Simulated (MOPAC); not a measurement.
# Run report: Si₂H₄ClO, energy and gradient calculation

Si₂H₄ClO, multiplicity 2, SMILES [SiH2]O[SiH2]Cl, computed with PM7, unrestricted, dispersion built in (MOPAC 23.2.5).

The geometry comes from this level: GFN2-xTB.

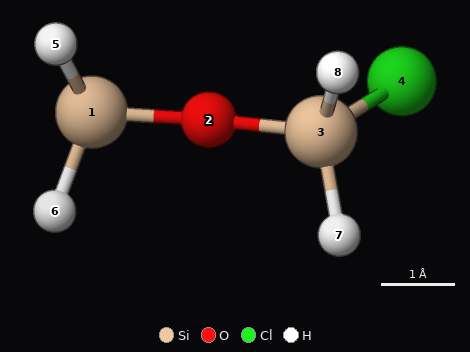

**Figure 1.** The structure as given in the input (ball-and-stick view, seen at a tilt; atoms are numbered from 1 in the order of the input). Bond lengths as drawn: Cl–Si 2.01 Å, H–Si 1.45 to 1.46 Å and O–Si 1.61 to 1.63 Å.

The input (calc.mop)
```
1SCF GRADIENTS DISP DOUBLET BONDS UHF PM7 AUX(PRECISION=9) THREADS=1


Si     0.015910 +1     1.267990 +1    -1.439220 +1
O     -0.137770 +1     0.113100 +1    -0.297810 +1
Si    -0.123820 +1    -0.935750 +1     0.919660 +1
Cl    -1.498150 +1    -2.343450 +1     0.525230 +1
H      1.351360 +1     1.120710 +1    -1.997960 +1
H     -0.301870 +1     2.530420 +1    -0.789800 +1
H     -0.503200 +1    -0.208940 +1     2.121780 +1
H      1.197540 +1    -1.544080 +1     0.958130 +1
```

Command:
```bash
mopac calc.mop
```

What the program printed
```
MOPAC v23.2.5
PM7 CALCULATION RESULTS

 *  PM7        - The PM7 Hamiltonian to be used
 *  DOUBLET    - SPIN STATE DEFINED AS A DOUBLET
 *  UHF        - UNRESTRICTED HARTREE-FOCK CALCULATION
 *  1SCF       - DO 1 SCF AND THEN STOP
 *  THREADS=1  - MULTI-THREADING NOT USED
 *  AUX        - OUTPUT AUXILIARY INFORMATION
 *  GRADIENTS  - ALL GRADIENTS TO BE PRINTED
 *  DISP       - PRINT DISPERSION AND HYDROGEN BOND ENERGIES
 *  BONDS      - FINAL BOND-ORDER MATRIX TO BE PRINTED
1SCF GRADIENTS DISP DOUBLET BONDS UHF PM7 AUX(PRECISION=9) THREADS=1

   ATOM   CHEMICAL          X               Y               Z
  NUMBER   SYMBOL      (ANGSTROMS)     (ANGSTROMS)     (ANGSTROMS)

     1      Si          0.01591000  *   1.26799000  *  -1.43922000  *
     2       O         -0.13777000  *   0.11310000  *  -0.29781000  *
     3      Si         -0.12382000  *  -0.93575000  *   0.91966000  *
     4      Cl         -1.49815000  *  -2.34345000  *   0.52523000  *
     5       H          1.35136000  *   1.12071000  *  -1.99796000  *
     6       H         -0.30187000  *   2.53042000  *  -0.78980000  *
     7       H         -0.50320000  *  -0.20894000  *   2.12178000  *
     8       H          1.19754000  *  -1.54408000  *   0.95813000  *

          CARTESIAN COORDINATES

    NO.       ATOM           X           Y           Z

     1        Si          0.0159      1.2680     -1.4392
     2         O         -0.1378      0.1131     -0.2978
     3        Si         -0.1238     -0.9358      0.9197
     4        Cl         -1.4981     -2.3434      0.5252
     5         H          1.3514      1.1207     -1.9980
     6         H         -0.3019      2.5304     -0.7898
     7         H         -0.5032     -0.2089      2.1218
     8         H          1.1975     -1.5441      0.9581

           Empirical Formula: H4 O Si2 Cl  =     8 atoms

      MOLECULAR POINT GROUP   :   Cs

 DOUBLET STATE CALCULATION

          UHF CALCULATION, NO. OF ALPHA ELECTRONS =   13
                           NO. OF BETA  ELECTRONS =   12

 -------------------------------------------------------------------------------
 1SCF GRADIENTS DISP DOUBLET BONDS UHF PM7 AUX(PRECISION=9) THREADS=1

     1SCF WAS SPECIFIED, SO BFGS WAS NOT USED
     SCF FIELD WAS ACHIEVED

                              PM7 CALCULATION

          FINAL HEAT OF FORMATION =       -117.27509 KCAL/MOL =    -490.67896 KJ/MOL

          TOTAL ENERGY            =     -18950.81915 KCAL/MOL = ELECTRONIC ENERGY + CORE-CORE REPULSION
          ENERGY OF ATOMS         =      18833.70365 KCAL/MOL
                              SUM =       -117.11550 KCAL/MOL
          DISPERSION ENERGY       =         -0.15959 KCAL/MOL
                              SUM =       -117.27509 KCAL/MOL = FINAL HEAT OF FORMATION

          TOTAL ENERGY            =       -821.78530 EV
          ELECTRONIC ENERGY       =      -2123.72108 EV
          CORE-CORE REPULSION     =       1301.93578 EV
          COSMO AREA              =        145.85 SQUARE ANGSTROMS
          COSMO VOLUME            =        140.29 CUBIC ANGSTROMS

          GRADIENT NORM           =         74.41319          =       26.30904 PER ATOM
          IONIZATION POTENTIAL    =          9.456440 EV
          ALPHA SOMO LUMO (EV)    =         -9.456 -0.194
          BETA  SOMO LUMO (EV)    =        -11.217 -0.751
          NO. OF ALPHA ELECTRONS  =         13
          NO. OF BETA  ELECTRONS  =         12
          MOLECULAR WEIGHT        =        111.6550         POINT GROUP:  Cs

          MOLECULAR DIMENSIONS (Angstroms)

            Atom       Atom       Distance
            H     6   Cl     4     5.18797
            H     7    H     5     3.84389
           Cl     4    H     8     2.53975

          SCF CALCULATIONS        =          1

          WALL-CLOCK TIME         =      0.023 SECONDS
          COMPUTATION TIME        =      0.023 SECONDS

          LARGEST ATOMIC GRADIENTS

          Atom     Label                     Cartesian Gradients           Cartesian Coordinates       |Gradient|
                                           X          Y          Z        X          Y          Z

             1      Si                 -19.829     19.008    -49.240    0.01591    1.26799   -1.43922     56.384
             3      Si                  -2.940    -28.899     28.383   -0.12382   -0.93575    0.91966     40.612
             5       H                   9.838     -1.775     10.309    1.35136    1.12071   -1.99796     14.360
             6       H                   6.490      0.975     12.728   -0.30187    2.53042   -0.78980     14.321
             4      Cl                   8.620     10.072      1.078   -1.49815   -2.34345    0.52523     13.300
             2       O                   1.258     -3.528      6.588   -0.13777    0.11310   -0.29781      7.578
             7       H                  -1.971      2.286     -4.800   -0.50320   -0.20894    2.12178      5.670
             8       H                  -1.465      1.861     -5.045    1.19754   -1.54408    0.95813      5.574

       FINAL  POINT  AND  DERIVATIVES

   PARAMETER     ATOM    TYPE            VALUE        GRADIENT
      1          1 Si    CARTESIAN X     0.015910    -19.829480  KCAL/ANGSTROM
      2          1 Si    CARTESIAN Y     1.267990     19.007893  KCAL/ANGSTROM
      3          1 Si    CARTESIAN Z    -1.439220    -49.240485  KCAL/ANGSTROM
      4          2  O    CARTESIAN X    -0.137770      1.258298  KCAL/ANGSTROM
      5          2  O    CARTESIAN Y     0.113100     -3.527639  KCAL/ANGSTROM
      6          2  O    CARTESIAN Z    -0.297810      6.588252  KCAL/ANGSTROM
      7          3 Si    CARTESIAN X    -0.123820     -2.940486  KCAL/ANGSTROM
      8          3 Si    CARTESIAN Y    -0.935750    -28.898571  KCAL/ANGSTROM
      9          3 Si    CARTESIAN Z     0.919660     28.382715  KCAL/ANGSTROM
     10          4 Cl    CARTESIAN X    -1.498150      8.619716  KCAL/ANGSTROM
     11          4 Cl    CARTESIAN Y    -2.343450     10.071734  KCAL/ANGSTROM
     12          4 Cl    CARTESIAN Z     0.525230      1.077682  KCAL/ANGSTROM
     13          5  H    CARTESIAN X     1.351360      9.838311  KCAL/ANGSTROM
     14          5  H    CARTESIAN Y     1.120710     -1.774913  KCAL/ANGSTROM
     15          5  H    CARTESIAN Z    -1.997960     10.308677  KCAL/ANGSTROM
     16          6  H    CARTESIAN X    -0.301870      6.489798  KCAL/ANGSTROM
     17          6  H    CARTESIAN Y     2.530420      0.974538  KCAL/ANGSTROM
     18          6  H    CARTESIAN Z    -0.789800     12.728332  KCAL/ANGSTROM
     19          7  H    CARTESIAN X    -0.503200     -1.970711  KCAL/ANGSTROM
     20          7  H    CARTESIAN Y    -0.208940      2.286352  KCAL/ANGSTROM
     21          7  H    CARTESIAN Z     2.121780     -4.799788  KCAL/ANGSTROM
     22          8  H    CARTESIAN X     1.197540     -1.465447  KCAL/ANGSTROM
     23          8  H    CARTESIAN Y    -1.544080      1.860605  KCAL/ANGSTROM
     24          8  H    CARTESIAN Z     0.958130     -5.045386  KCAL/ANGSTROM

   ATOM   CHEMICAL          X               Y               Z
  NUMBER   SYMBOL      (ANGSTROMS)     (ANGSTROMS)     (ANGSTROMS)

     1      Si          0.01591000  *   1.26799000  *  -1.43922000  *
     2       O         -0.13777000  *   0.11310000  *  -0.29781000  *
     3      Si         -0.12382000  *  -0.93575000  *   0.91966000  *
     4      Cl         -1.49815000  *  -2.34345000  *   0.52523000  *
     5       H          1.35136000  *   1.12071000  *  -1.99796000  *
     6       H         -0.30187000  *   2.53042000  *  -0.78980000  *
     7       H         -0.50320000  *  -0.20894000  *   2.12178000  *
     8       H          1.19754000  *  -1.54408000  *   0.95813000  *

                             CARTESIAN COORDINATES

   1   Si        0.015910000     1.267990000    -1.439220000
   2    O       -0.137770000     0.113100000    -0.297810000
   3   Si       -0.123820000    -0.935750000     0.919660000
   4   Cl       -1.498150000    -2.343450000     0.525230000
   5    H        1.351360000     1.120710000    -1.997960000
   6    H       -0.301870000     2.530420000    -0.789800000
   7    H       -0.503200000    -0.208940000     2.121780000
   8    H        1.197540000    -1.544080000     0.958130000

           Empirical Formula: H4 O Si2 Cl  =     8 atoms

      MOLECULAR POINT GROUP   :   Cs

          ALPHA EIGENVALUES
 -29.90112 -25.74971 -18.49465 -17.06480 -15.41918 -15.24630 -14.97345 -13.40435
 -12.73115 -11.91813 -11.53225 -11.22314  -9.45644  -0.19350   0.21862   2.17575
   2.42343   2.97064   5.81451   7.01101  21.51800  21.60713  22.14919  22.19348
  22.30505  22.52194  23.31704  23.46490  24.08950  24.52365  70.32503  70.38869
  70.55482  70.86514  70.88703

           BETA EIGENVALUES
 -29.73093 -25.73038 -18.45605 -17.03361 -15.38570 -15.22751 -14.65726 -13.39231
 -12.52953 -11.89616 -11.50801 -11.21715  -0.75079  -0.10087   0.33439   2.24218
   2.42763   3.04464   5.88124   7.12324  21.74506  21.83334  22.25811  22.43366
  22.46939  22.59607  23.45605  23.53726  24.22042  24.60490  70.32805  70.39110
  70.55763  70.86567  70.88781

              NET ATOMIC CHARGES AND DIPOLE CONTRIBUTIONS

  ATOM NO.   TYPE          CHARGE      No. of ELECS.   s-Pop       p-Pop       d-Pop
    1         Si           0.278584        3.7214     0.94702     2.60329     0.17110
    2          O          -0.737672        6.7377     1.60821     5.12946
    3         Si           0.393800        3.6062     0.90299     2.46166     0.24155
    4         Cl          -0.212666        7.2127     1.97987     5.22973     0.00307
    5          H           0.057586        0.9424     0.94241
    6          H           0.057744        0.9423     0.94226
    7          H           0.081478        0.9185     0.91852
    8          H           0.081148        0.9189     0.91885
 DIPOLE           X         Y         Z       TOTAL
 POINT-CHG.     2.365     2.248     0.765     3.352
 HYBRID        -1.069    -0.664    -0.726     1.453
 SUM            1.296     1.584     0.039     2.048

          ATOMIC ORBITAL ELECTRON POPULATIONS

     Atom    s        px        py        pz      x^2-y^2     xz        z^2       yz        xy
    1 Si   0.94702   1.02427   0.73548   0.84353   0.04271   0.02740   0.03077   0.05119   0.01903
    2  O   1.60821   1.84756   1.66585   1.61605
    3 Si   0.90299   0.94805   0.74452   0.76909   0.04450   0.03014   0.05602   0.06792   0.04297
    4 Cl   1.97987   1.66225   1.65379   1.91369   0.00053   0.00024   0.00044   0.00054   0.00132
    5  H   0.94241
    6  H   0.94226
    7  H   0.91852
    8  H   0.91885

                    (SZ)    =    0.500000
                    (S**2)  =    0.750533

          ATOMIC ORBITAL SPIN POPULATIONS

    Atom   Total    s     px     py     pz   x^2-y^2  xz     z^2    yz     xy
         Atomic
    1 Si  0.9648  0.099  0.413  0.045  0.407 -0.000 -0.000  0.000 -0.000  0.001
    2  O  0.0465  0.003  0.024  0.014  0.005
    3 Si -0.0007 -0.000 -0.000  0.001 -0.002  0.000  0.000  0.000 -0.000  0.000
    4 Cl  0.0038 -0.000  0.002  0.002 -0.000 -0.000 -0.000 -0.000 -0.000 -0.000
    5  H -0.0077 -0.008
    6  H -0.0077 -0.008
    7  H  0.0004  0.000
    8  H  0.0005  0.001

          BONDING CONTRIBUTION OF EACH ALPHA M.O.

  0.6334  0.1550  0.8443  0.9120  0.5391  0.9084  0.4659  0.8411  0.6327  0.5351
  0.1174  0.3012  0.0605 -0.7248 -0.7957 -0.7322 -0.9797 -0.9683 -0.9475 -0.9038
 -0.0331 -0.0481 -0.0432 -0.1045 -0.0650 -0.1309 -0.0729 -0.0711 -0.1297 -0.1905
 -0.0014 -0.0005 -0.0021 -0.0002 -0.0009

          BONDING CONTRIBUTION OF EACH BETA  M.O.

  0.6412  0.1560  0.8471  0.9156  0.5465  0.9007  0.6398  0.8426  0.6617  0.5262
  0.1252  0.3070 -0.2568 -0.6606 -0.7741 -0.7306 -0.9804 -0.9704 -0.9489 -0.9001
 -0.0367 -0.0574 -0.0340 -0.0575 -0.1142 -0.1316 -0.0619 -0.0700 -0.1258 -0.1936
 -0.0014 -0.0005 -0.0021 -0.0002 -0.0009

            (VALENCIES)   BOND ORDERS

     1 Si     (3.875)     5  H 1.002     6  H 1.002     2  O 0.921     3 Si 0.047

     2  O     (1.998)     3 Si 0.983     1 Si 0.921     4 Cl 0.041     8  H 0.015     7  H 0.015     5  H 0.011
                          6  H 0.011

     3 Si     (3.996)     4 Cl 1.069     7  H 0.985     8  H 0.985     2  O 0.983     1 Si 0.047

     4 Cl     (1.117)     3 Si 1.069     2  O 0.041     7  H 0.010     8  H 0.010

     5  H     (0.997)     1 Si 1.002     2  O 0.011

     6  H     (0.997)     1 Si 1.002     2  O 0.011

     7  H     (0.993)     3 Si 0.985     2  O 0.015     4 Cl 0.010

     8  H     (0.993)     3 Si 0.985     2  O 0.015     4 Cl 0.010

 *                    *
 * JOB ENDED NORMALLY *
 *                    *

 TOTAL JOB TIME:             0.04 SECONDS

 == MOPAC DONE ==
```

Summary

```csv
quantity,value
outcome,converged
total energy,−30.200053 hartree
dispersion energy,−0.000254 hartree
heat of formation,−117.28 kcal/mol
basis functions,35
largest force,2.445 eV/Å
⟨S²⟩,0.751
dipole moment,2.05 D
hardware,"1 thread of AMD EPYC (Zen 3), 64 GiB of memory available, shared host"
peak memory,0.11 GiB
```

Notes

MOPAC's energies along a path are heats of formation.
